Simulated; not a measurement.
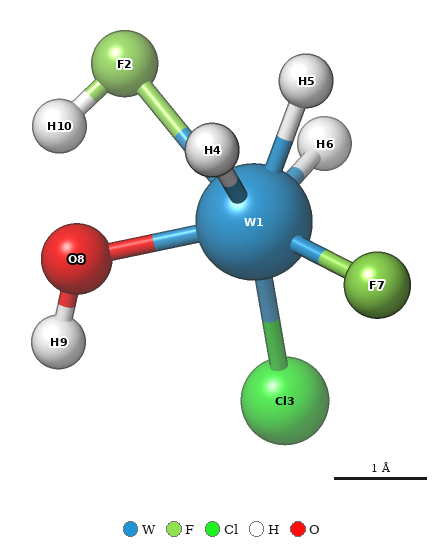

*The input geometry (ball-and-stick view, seen at a tilt; atoms are numbered from 1 in the order of the input). Sticks mark near contacts.*

Bond lengths as drawn: Cl–W 2.42 Å, F–H 0.99 Å, F–W 1.85 to 2.36 Å, H–O 0.98 Å, H–W 1.69 to 1.73 Å and O–W 1.98 Å.

## WH5ClOF2: molecular dynamics (part 1 of 3)

- system: WH5ClOF2
- method: RKS BLYP/def2-SVP

It belongs to a series of runs on one base structure; here: dynamics from the highest image of the converged band. Figures and captions count atoms from 1; the log counts them from 0 in places.

### Input file
```yaml
crystal:
  periodic: [false, false, false]
  atoms:
    - { symbol: W, position_ang: [0.430333, 0.212529, -0.115183] }
    - { symbol: F, position_ang: [-0.256184, 0.116083, 2.143862] }
    - { symbol: Cl, position_ang: [2.6089, -0.664248, -0.717359] }
    - { symbol: H, position_ang: [-0.763862, 1.458322, -0.044028] }
    - { symbol: H, position_ang: [-1.240252, -0.094221, 0.029155] }
    - { symbol: H, position_ang: [0.051407, -1.384656, 0.303704] }
    - { symbol: F, position_ang: [0.131507, 0.356765, -1.935333] }
    - { symbol: O, position_ang: [1.408331, 1.348261, 1.184494] }
    - { symbol: H, position_ang: [2.372944, 1.410458, 1.020983] }
    - { symbol: H, position_ang: [0.478774, 0.768404, 2.282403] }
basis:
  gaussian: { orbitals: def2-SVP }
hamiltonian:
  xc: blyp
md:
  timestep: 0.5
  n_steps: 200
  ensemble: nve
  temperature: 300.0
  initial_velocities: maxwell_boltzmann
  seed: 2130
```

Launched with:
```bash
dft run input.yaml --threads 2 --pin off --max-ram 3072MiB --backend cpu --events-out ev --progress --plain --runs-dir out
```

### Output
```
Engine: dft, x86_64-unknown-linux-gnu
Functional definition: BLYP
  parameter beta = 0.0042
  parameter a = 0.04918
  parameter b = 0.132
  parameter c = 0.2533
  parameter d = 0.349
  exchange = b88_x(beta = beta)
  correlation = lyp_c(a = a, b = b, c = c, d = d)
1231 factors; their error is unknown
mean field evaluation 1: about -21892.8565 eV, gradient 7.0e1 eV
mean field evaluation 2: about -21755.2812 eV, gradient 2.4e2 eV
mean field evaluation 4: about -21900.6968 eV, gradient 2.4e1 eV
mean field evaluation 8: about -21901.7364 eV, gradient 8.9e-1 eV
mean field evaluation 16: about -21901.6760 eV, gradient 7.2e-3 eV
mean field -21901.67601327 eV, -804.8717479985 hartree, gradient 4.3e-5 eV, S^2 0.000000; 0 other end points of the search recorded, 0 dependent functions left out
the calculation of the forces begins
reference -21901.67643143 eV, -804.8717633657 hartree; 31, 31 occupied and 86, 86 virtual orbitals, 1231 factors
md step     0: t =     0.00 fs  T =   300.0 K  F+E_penalty+E_count = -21901.67601327 eV  E_kin = 0.310224 eV  conserved = -21901.36578927 eV  (34 SCF iters)
these checks for a lower state are left out or cut short: starts, cluster_reference, orbital_swaps, neighbouring_geometries, increment
1231 factors; their error is unknown
mean field -21901.67091522 eV, -804.8715606485 hartree, gradient 2.3e-5 eV, S^2 0.000000; 0 other end points of the search recorded, 0 dependent functions left out
the calculation of the forces begins
reference -21901.67133362 eV, -804.8715760245 hartree; 31, 31 occupied and 86, 86 virtual orbitals, 1231 factors
md step     1: t =     0.50 fs  T =   295.2 K  F+E_penalty+E_count = -21901.67091522 eV  E_kin = 0.305223 eV  conserved = -21901.36569250 eV  (34 SCF iters)
[... from here on the SCF iterations and repeated set-up lines of each step are left out, up to the last step ...]
md step     2: t =     1.00 fs  T =   282.2 K  F+E_penalty+E_count = -21901.65735308 eV  E_kin = 0.291821 eV  conserved = -21901.36553188 eV  (35 SCF iters)
md step     3: t =     1.50 fs  T =   263.4 K  F+E_penalty+E_count = -21901.63768683 eV  E_kin = 0.272339 eV  conserved = -21901.36534750 eV  (35 SCF iters)
md step     4: t =     2.00 fs  T =   241.3 K  F+E_penalty+E_count = -21901.61470062 eV  E_kin = 0.249524 eV  conserved = -21901.36517619 eV  (35 SCF iters)
md step     5: t =     2.50 fs  T =   218.5 K  F+E_penalty+E_count = -21901.59102173 eV  E_kin = 0.225979 eV  conserved = -21901.36504312 eV  (34 SCF iters)
md step     6: t =     3.00 fs  T =   197.0 K  F+E_penalty+E_count = -21901.56870866 eV  E_kin = 0.203749 eV  conserved = -21901.36495974 eV  (34 SCF iters)
md step     7: t =     3.50 fs  T =   178.1 K  F+E_penalty+E_count = -21901.54906330 eV  E_kin = 0.184141 eV  conserved = -21901.36492274 eV  (35 SCF iters)
md step     8: t =     4.00 fs  T =   162.2 K  F+E_penalty+E_count = -21901.53267548 eV  E_kin = 0.167759 eV  conserved = -21901.36491685 eV  (34 SCF iters)
md step     9: t =     4.50 fs  T =   149.6 K  F+E_penalty+E_count = -21901.51965648 eV  E_kin = 0.154736 eV  conserved = -21901.36492072 eV  (34 SCF iters)
md step    10: t =     5.00 fs  T =   140.3 K  F+E_penalty+E_count = -21901.50996724 eV  E_kin = 0.145051 eV  conserved = -21901.36491625 eV  (35 SCF iters)
md step    11: t =     5.50 fs  T =   134.2 K  F+E_penalty+E_count = -21901.50369670 eV  E_kin = 0.138799 eV  conserved = -21901.36489756 eV  (34 SCF iters)
md step    12: t =     6.00 fs  T =   131.8 K  F+E_penalty+E_count = -21901.50114046 eV  E_kin = 0.136263 eV  conserved = -21901.36487783 eV  (34 SCF iters)
md step    13: t =     6.50 fs  T =   133.2 K  F+E_penalty+E_count = -21901.50259472 eV  E_kin = 0.137711 eV  conserved = -21901.36488338 eV  (35 SCF iters)
md step    14: t =     7.00 fs  T =   138.3 K  F+E_penalty+E_count = -21901.50795012 eV  E_kin = 0.143011 eV  conserved = -21901.36493956 eV  (36 SCF iters)
md step    15: t =     7.50 fs  T =   146.3 K  F+E_penalty+E_count = -21901.51631734 eV  E_kin = 0.151265 eV  conserved = -21901.36505243 eV  (35 SCF iters)
md step    16: t =     8.00 fs  T =   155.4 K  F+E_penalty+E_count = -21901.52594612 eV  E_kin = 0.160743 eV  conserved = -21901.36520289 eV  (36 SCF iters)
md step    17: t =     8.50 fs  T =   163.6 K  F+E_penalty+E_count = -21901.53452891 eV  E_kin = 0.169174 eV  conserved = -21901.36535512 eV  (36 SCF iters)
md step    18: t =     9.00 fs  T =   168.5 K  F+E_penalty+E_count = -21901.53975560 eV  E_kin = 0.174281 eV  conserved = -21901.36547441 eV  (35 SCF iters)
md step    19: t =     9.50 fs  T =   168.6 K  F+E_penalty+E_count = -21901.53986408 eV  E_kin = 0.174326 eV  conserved = -21901.36553775 eV  (35 SCF iters)
md step    20: t =    10.00 fs  T =   162.9 K  F+E_penalty+E_count = -21901.53400465 eV  E_kin = 0.168468 eV  conserved = -21901.36553689 eV  (34 SCF iters)
md step    21: t =    10.50 fs  T =   151.7 K  F+E_penalty+E_count = -21901.52237275 eV  E_kin = 0.156899 eV  conserved = -21901.36547347 eV  (34 SCF iters)
md step    22: t =    11.00 fs  T =   136.2 K  F+E_penalty+E_count = -21901.50617033 eV  E_kin = 0.140815 eV  conserved = -21901.36535556 eV  (35 SCF iters)
md step    23: t =    11.50 fs  T =   118.2 K  F+E_penalty+E_count = -21901.48745474 eV  E_kin = 0.122258 eV  conserved = -21901.36519692 eV  (34 SCF iters)
md step    24: t =    12.00 fs  T =   100.4 K  F+E_penalty+E_count = -21901.46888903 eV  E_kin = 0.103869 eV  conserved = -21901.36501976 eV  (35 SCF iters)
md step    25: t =    12.50 fs  T =    85.6 K  F+E_penalty+E_count = -21901.45337256 eV  E_kin = 0.088518 eV  conserved = -21901.36485458 eV  (35 SCF iters)
md step    26: t =    13.00 fs  T =    76.2 K  F+E_penalty+E_count = -21901.44356075 eV  E_kin = 0.078826 eV  conserved = -21901.36473487 eV  (34 SCF iters)
md step    27: t =    13.50 fs  T =    74.1 K  F+E_penalty+E_count = -21901.44135827 eV  E_kin = 0.076672 eV  conserved = -21901.36468664 eV  (35 SCF iters)
md step    28: t =    14.00 fs  T =    80.1 K  F+E_penalty+E_count = -21901.44753455 eV  E_kin = 0.082815 eV  conserved = -21901.36471918 eV  (36 SCF iters)
md step    29: t =    14.50 fs  T =    93.6 K  F+E_penalty+E_count = -21901.46158988 eV  E_kin = 0.096767 eV  conserved = -21901.36482306 eV  (35 SCF iters)
md step    30: t =    15.00 fs  T =   113.1 K  F+E_penalty+E_count = -21901.48189200 eV  E_kin = 0.116915 eV  conserved = -21901.36497743 eV  (34 SCF iters)
md step    31: t =    15.50 fs  T =   136.2 K  F+E_penalty+E_count = -21901.50597977 eV  E_kin = 0.140820 eV  conserved = -21901.36515948 eV  (35 SCF iters)
md step    32: t =    16.00 fs  T =   160.1 K  F+E_penalty+E_count = -21901.53090685 eV  E_kin = 0.165560 eV  conserved = -21901.36534730 eV  (34 SCF iters)
md step    33: t =    16.50 fs  T =   181.9 K  F+E_penalty+E_count = -21901.55358770 eV  E_kin = 0.188071 eV  conserved = -21901.36551643 eV  (35 SCF iters)
md step    34: t =    17.00 fs  T =   198.8 K  F+E_penalty+E_count = -21901.57119444 eV  E_kin = 0.205556 eV  conserved = -21901.36563837 eV  (34 SCF iters)
md step    35: t =    17.50 fs  T =   208.8 K  F+E_penalty+E_count = -21901.58162036 eV  E_kin = 0.215934 eV  conserved = -21901.36568653 eV  (34 SCF iters)
md step    36: t =    18.00 fs  T =   211.1 K  F+E_penalty+E_count = -21901.58390698 eV  E_kin = 0.218258 eV  conserved = -21901.36564860 eV  (35 SCF iters)
md step    37: t =    18.50 fs  T =   205.9 K  F+E_penalty+E_count = -21901.57845411 eV  E_kin = 0.212921 eV  conserved = -21901.36553353 eV  (35 SCF iters)
md step    38: t =    19.00 fs  T =   194.9 K  F+E_penalty+E_count = -21901.56689988 eV  E_kin = 0.201531 eV  conserved = -21901.36536876 eV  (34 SCF iters)
md step    39: t =    19.50 fs  T =   180.4 K  F+E_penalty+E_count = -21901.55170262 eV  E_kin = 0.186511 eV  conserved = -21901.36519144 eV  (35 SCF iters)
md step    40: t =    20.00 fs  T =   164.9 K  F+E_penalty+E_count = -21901.53556787 eV  E_kin = 0.170532 eV  conserved = -21901.36503593 eV  (35 SCF iters)
md step    41: t =    20.50 fs  T =   150.8 K  F+E_penalty+E_count = -21901.52090004 eV  E_kin = 0.155974 eV  conserved = -21901.36492636 eV  (35 SCF iters)
md step    42: t =    21.00 fs  T =   139.8 K  F+E_penalty+E_count = -21901.50940971 eV  E_kin = 0.144537 eV  conserved = -21901.36487258 eV  (35 SCF iters)
md step    43: t =    21.50 fs  T =   132.6 K  F+E_penalty+E_count = -21901.50194598 eV  E_kin = 0.137076 eV  conserved = -21901.36486995 eV  (34 SCF iters)
md step    44: t =    22.00 fs  T =   129.3 K  F+E_penalty+E_count = -21901.49856000 eV  E_kin = 0.133658 eV  conserved = -21901.36490199 eV  (36 SCF iters)
md step    45: t =    22.50 fs  T =   129.4 K  F+E_penalty+E_count = -21901.49875679 eV  E_kin = 0.133810 eV  conserved = -21901.36494668 eV  (36 SCF iters)
md step    46: t =    23.00 fs  T =   132.4 K  F+E_penalty+E_count = -21901.50184403 eV  E_kin = 0.136861 eV  conserved = -21901.36498281 eV  (36 SCF iters)
md step    47: t =    23.50 fs  T =   137.6 K  F+E_penalty+E_count = -21901.50725728 eV  E_kin = 0.142257 eV  conserved = -21901.36500002 eV  (35 SCF iters)
md step    48: t =    24.00 fs  T =   144.8 K  F+E_penalty+E_count = -21901.51471831 eV  E_kin = 0.149714 eV  conserved = -21901.36500470 eV  (36 SCF iters)
md step    49: t =    24.50 fs  T =   153.9 K  F+E_penalty+E_count = -21901.52413446 eV  E_kin = 0.159116 eV  conserved = -21901.36501872 eV  (35 SCF iters)
md step    50: t =    25.00 fs  T =   164.6 K  F+E_penalty+E_count = -21901.53526438 eV  E_kin = 0.170196 eV  conserved = -21901.36506868 eV  (34 SCF iters)
md step    51: t =    25.50 fs  T =   176.2 K  F+E_penalty+E_count = -21901.54732317 eV  E_kin = 0.182154 eV  conserved = -21901.36516876 eV  (34 SCF iters)
md step    52: t =    26.00 fs  T =   187.1 K  F+E_penalty+E_count = -21901.55877946 eV  E_kin = 0.193470 eV  conserved = -21901.36530899 eV  (35 SCF iters)
md step    53: t =    26.50 fs  T =   195.4 K  F+E_penalty+E_count = -21901.56751540 eV  E_kin = 0.202057 eV  conserved = -21901.36545809 eV  (34 SCF iters)
md step    54: t =    27.00 fs  T =   199.0 K  F+E_penalty+E_count = -21901.57131781 eV  E_kin = 0.205743 eV  conserved = -21901.36557483 eV  (35 SCF iters)
md step    55: t =    27.50 fs  T =   196.2 K  F+E_penalty+E_count = -21901.56850764 eV  E_kin = 0.202882 eV  conserved = -21901.36562540 eV  (34 SCF iters)
md step    56: t =    28.00 fs  T =   186.5 K  F+E_penalty+E_count = -21901.55846685 eV  E_kin = 0.192875 eV  conserved = -21901.36559150 eV  (34 SCF iters)
md step    57: t =    28.50 fs  T =   170.6 K  F+E_penalty+E_count = -21901.54191770 eV  E_kin = 0.176445 eV  conserved = -21901.36547304 eV  (34 SCF iters)
md step    58: t =    29.00 fs  T =   150.5 K  F+E_penalty+E_count = -21901.52090826 eV  E_kin = 0.155621 eV  conserved = -21901.36528711 eV  (35 SCF iters)
md step    59: t =    29.50 fs  T =   129.1 K  F+E_penalty+E_count = -21901.49851922 eV  E_kin = 0.133453 eV  conserved = -21901.36506663 eV  (35 SCF iters)
md step    60: t =    30.00 fs  T =   109.7 K  F+E_penalty+E_count = -21901.47832724 eV  E_kin = 0.113471 eV  conserved = -21901.36485650 eV  (35 SCF iters)
md step    61: t =    30.50 fs  T =    95.7 K  F+E_penalty+E_count = -21901.46369404 eV  E_kin = 0.098989 eV  conserved = -21901.36470498 eV  (33 SCF iters)
md step    62: t =    31.00 fs  T =    89.3 K  F+E_penalty+E_count = -21901.45701884 eV  E_kin = 0.092368 eV  conserved = -21901.36465051 eV  (36 SCF iters)
md step    63: t =    31.50 fs  T =    91.3 K  F+E_penalty+E_count = -21901.45915975 eV  E_kin = 0.094453 eV  conserved = -21901.36470715 eV  (35 SCF iters)
md step    64: t =    32.00 fs  T =   100.9 K  F+E_penalty+E_count = -21901.46923564 eV  E_kin = 0.104379 eV  conserved = -21901.36485664 eV  (35 SCF iters)
md step    65: t =    32.50 fs  T =   115.9 K  F+E_penalty+E_count = -21901.48491216 eV  E_kin = 0.119857 eV  conserved = -21901.36505493 eV  (36 SCF iters)
md step    66: t =    33.00 fs  T =   133.3 K  F+E_penalty+E_count = -21901.50307610 eV  E_kin = 0.137827 eV  conserved = -21901.36524927 eV  (36 SCF iters)
md step    67: t =    33.50 fs  T =   150.1 K  F+E_penalty+E_count = -21901.52063237 eV  E_kin = 0.155233 eV  conserved = -21901.36539928 eV  (34 SCF iters)
md step    68: t =    34.00 fs  T =   164.0 K  F+E_penalty+E_count = -21901.53511594 eV  E_kin = 0.169625 eV  conserved = -21901.36549047 eV  (34 SCF iters)
md step    69: t =    34.50 fs  T =   173.5 K  F+E_penalty+E_count = -21901.54493616 eV  E_kin = 0.179407 eV  conserved = -21901.36552893 eV  (34 SCF iters)
md step    70: t =    35.00 fs  T =   177.7 K  F+E_penalty+E_count = -21901.54930287 eV  E_kin = 0.183774 eV  conserved = -21901.36552893 eV  (35 SCF iters)
md step    71: t =    35.50 fs  T =   176.5 K  F+E_penalty+E_count = -21901.54802808 eV  E_kin = 0.182528 eV  conserved = -21901.36550045 eV  (34 SCF iters)
md step    72: t =    36.00 fs  T =   170.2 K  F+E_penalty+E_count = -21901.54139357 eV  E_kin = 0.175949 eV  conserved = -21901.36544457 eV  (34 SCF iters)
md step    73: t =    36.50 fs  T =   159.4 K  F+E_penalty+E_count = -21901.53014175 eV  E_kin = 0.164783 eV  conserved = -21901.36535876 eV  (34 SCF iters)
md step    74: t =    37.00 fs  T =   145.3 K  F+E_penalty+E_count = -21901.51551007 eV  E_kin = 0.150264 eV  conserved = -21901.36524642 eV  (34 SCF iters)
md step    75: t =    37.50 fs  T =   129.7 K  F+E_penalty+E_count = -21901.49918677 eV  E_kin = 0.134069 eV  conserved = -21901.36511821 eV  (35 SCF iters)
md step    76: t =    38.00 fs  T =   114.3 K  F+E_penalty+E_count = -21901.48313964 eV  E_kin = 0.118148 eV  conserved = -21901.36499122 eV  (34 SCF iters)
md step    77: t =    38.50 fs  T =   101.0 K  F+E_penalty+E_count = -21901.46934209 eV  E_kin = 0.104458 eV  conserved = -21901.36488414 eV  (35 SCF iters)
md step    78: t =    39.00 fs  T =    91.5 K  F+E_penalty+E_count = -21901.45947396 eV  E_kin = 0.094662 eV  conserved = -21901.36481213 eV  (36 SCF iters)
md step    79: t =    39.50 fs  T =    86.9 K  F+E_penalty+E_count = -21901.45467333 eV  E_kin = 0.089890 eV  conserved = -21901.36478378 eV  (35 SCF iters)
md step    80: t =    40.00 fs  T =    87.6 K  F+E_penalty+E_count = -21901.45538953 eV  E_kin = 0.090589 eV  conserved = -21901.36480032 eV  (34 SCF iters)
md step    81: t =    40.50 fs  T =    93.3 K  F+E_penalty+E_count = -21901.46135851 eV  E_kin = 0.096503 eV  conserved = -21901.36485545 eV  (35 SCF iters)
md step    82: t =    41.00 fs  T =   103.2 K  F+E_penalty+E_count = -21901.47170277 eV  E_kin = 0.106766 eV  conserved = -21901.36493628 eV  (35 SCF iters)
md step    83: t =    41.50 fs  T =   116.2 K  F+E_penalty+E_count = -21901.48513889 eV  E_kin = 0.120113 eV  conserved = -21901.36502610 eV  (37 SCF iters)
md step    84: t =    42.00 fs  T =   130.7 K  F+E_penalty+E_count = -21901.50024733 eV  E_kin = 0.135139 eV  conserved = -21901.36510862 eV  (36 SCF iters)
md step    85: t =    42.50 fs  T =   145.6 K  F+E_penalty+E_count = -21901.51572780 eV  E_kin = 0.150553 eV  conserved = -21901.36517527 eV  (36 SCF iters)
md step    86: t =    43.00 fs  T =   159.9 K  F+E_penalty+E_count = -21901.53053601 eV  E_kin = 0.165306 eV  conserved = -21901.36522990 eV  (37 SCF iters)
md step    87: t =    43.50 fs  T =   172.7 K  F+E_penalty+E_count = -21901.54382933 eV  E_kin = 0.178542 eV  conserved = -21901.36528779 eV  (34 SCF iters)
md step    88: t =    44.00 fs  T =   183.1 K  F+E_penalty+E_count = -21901.55474504 eV  E_kin = 0.189380 eV  conserved = -21901.36536481 eV  (34 SCF iters)
md step    89: t =    44.50 fs  T =   190.2 K  F+E_penalty+E_count = -21901.56217217 eV  E_kin = 0.196710 eV  conserved = -21901.36546236 eV  (34 SCF iters)
md step    90: t =    45.00 fs  T =   192.6 K  F+E_penalty+E_count = -21901.56474275 eV  E_kin = 0.199185 eV  conserved = -21901.36555807 eV  (34 SCF iters)
md step    91: t =    45.50 fs  T =   189.1 K  F+E_penalty+E_count = -21901.56117704 eV  E_kin = 0.195566 eV  conserved = -21901.36561069 eV  (34 SCF iters)
md step    92: t =    46.00 fs  T =   179.2 K  F+E_penalty+E_count = -21901.55090010 eV  E_kin = 0.185321 eV  conserved = -21901.36557949 eV  (34 SCF iters)
md step    93: t =    46.50 fs  T =   163.6 K  F+E_penalty+E_count = -21901.53464493 eV  E_kin = 0.169200 eV  conserved = -21901.36544526 eV  (34 SCF iters)
md step    94: t =    47.00 fs  T =   144.6 K  F+E_penalty+E_count = -21901.51471972 eV  E_kin = 0.149496 eV  conserved = -21901.36522380 eV  (34 SCF iters)
md step    95: t =    47.50 fs  T =   125.5 K  F+E_penalty+E_count = -21901.49474063 eV  E_kin = 0.129776 eV  conserved = -21901.36496496 eV  (34 SCF iters)
md step    96: t =    48.00 fs  T =   110.3 K  F+E_penalty+E_count = -21901.47884650 eV  E_kin = 0.114107 eV  conserved = -21901.36473901 eV  (34 SCF iters)
md step    97: t =    48.50 fs  T =   102.5 K  F+E_penalty+E_count = -21901.47061412 eV  E_kin = 0.106001 eV  conserved = -21901.36461304 eV  (36 SCF iters)
md step    98: t =    49.00 fs  T =   103.9 K  F+E_penalty+E_count = -21901.47202679 eV  E_kin = 0.107399 eV  conserved = -21901.36462735 eV  (35 SCF iters)
md step    99: t =    49.50 fs  T =   114.2 K  F+E_penalty+E_count = -21901.48285639 eV  E_kin = 0.118076 eV  conserved = -21901.36478051 eV  (36 SCF iters)
md step   100: t =    50.00 fs  T =   131.2 K  F+E_penalty+E_count = -21901.50069004 eV  E_kin = 0.135662 eV  conserved = -21901.36502853 eV  (34 SCF iters)
md step   101: t =    50.50 fs  T =   151.2 K  F+E_penalty+E_count = -21901.52160801 eV  E_kin = 0.156307 eV  conserved = -21901.36530064 eV  (36 SCF iters)
md step   102: t =    51.00 fs  T =   170.0 K  F+E_penalty+E_count = -21901.54127996 eV  E_kin = 0.175758 eV  conserved = -21901.36552193 eV  (34 SCF iters)
md step   103: t =    51.50 fs  T =   184.2 K  F+E_penalty+E_count = -21901.55611354 eV  E_kin = 0.190473 eV  conserved = -21901.36564048 eV  (34 SCF iters)
md step   104: t =    52.00 fs  T =   191.9 K  F+E_penalty+E_count = -21901.56406769 eV  E_kin = 0.198425 eV  conserved = -21901.36564274 eV  (34 SCF iters)
md step   105: t =    52.50 fs  T =   192.8 K  F+E_penalty+E_count = -21901.56488149 eV  E_kin = 0.199326 eV  conserved = -21901.36555538 eV  (33 SCF iters)
md step   106: t =    53.00 fs  T =   187.9 K  F+E_penalty+E_count = -21901.55968964 eV  E_kin = 0.194261 eV  conserved = -21901.36542909 eV  (34 SCF iters)
```

The BLYP/def2-SVP dynamics run behind this (10 atoms in its input) took 7.5 min (wall time) on 2 threads of Intel Xeon Platinum 8488C (Sapphire Rapids), with a peak memory of 0.18 GiB. The host was shared, and the program was a development build.
